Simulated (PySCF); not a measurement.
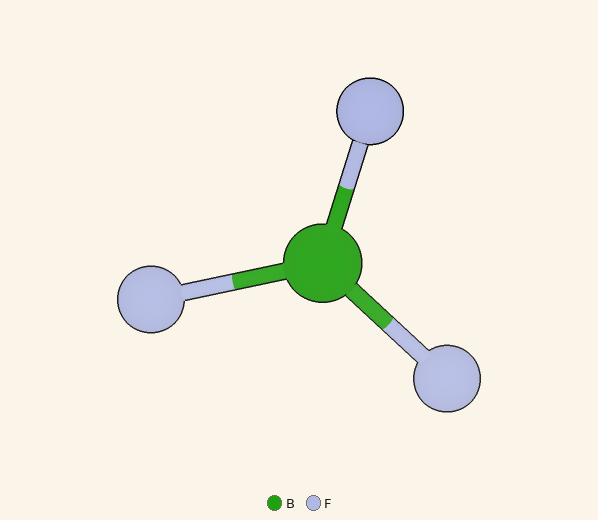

The geometry was computed by an optimisation with PBE0-D4/def2-TZVP. No frequency run is at hand to confirm it as a minimum. Level of theory: RHF-CCSD(T), frozen core/def2-TZVPP, density fitting (PySCF 2.14.0).

Predict the main results.

The species is BF₃.
- T1 diagnostic: 0.012

A run of the CCSD(T)/def2-TZVPP calculation behind this (4 atoms in its input) took 59 s of wall time on 4 threads of Arm Neoverse V1. The host was shared, so the time is rough.
